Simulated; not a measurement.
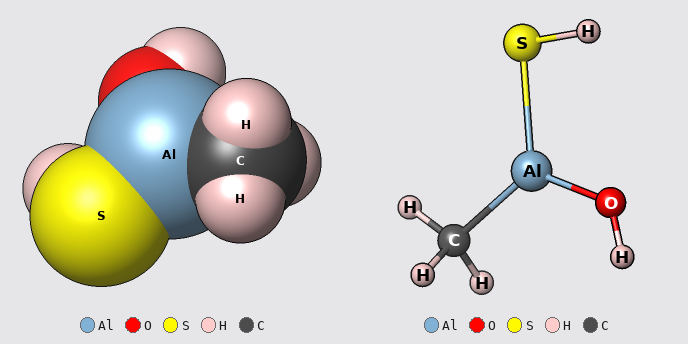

Both panels show the same species.

The geometry was computed by an optimisation with PBE0-D4/def2-TZVP.

> What is the molecular formula?

CH5AlOS, 9 atoms: 1 carbon, 5 hydrogen, 1 aluminium, 1 oxygen and 1 sulfur.

> Count the bonded pairs by element.

3 C–H, 1 Al–O, 1 C–Al, 1 O–H, 1 S–H, 1 Al–S. Sticks follow a distance rule.

Run time: the PBE0-D4/def2-TZVP run behind this (9 atoms in its input) took 28 s on 4 threads of Intel Xeon Platinum 8488C. The host was shared, so the time is rough. The program was a development build.
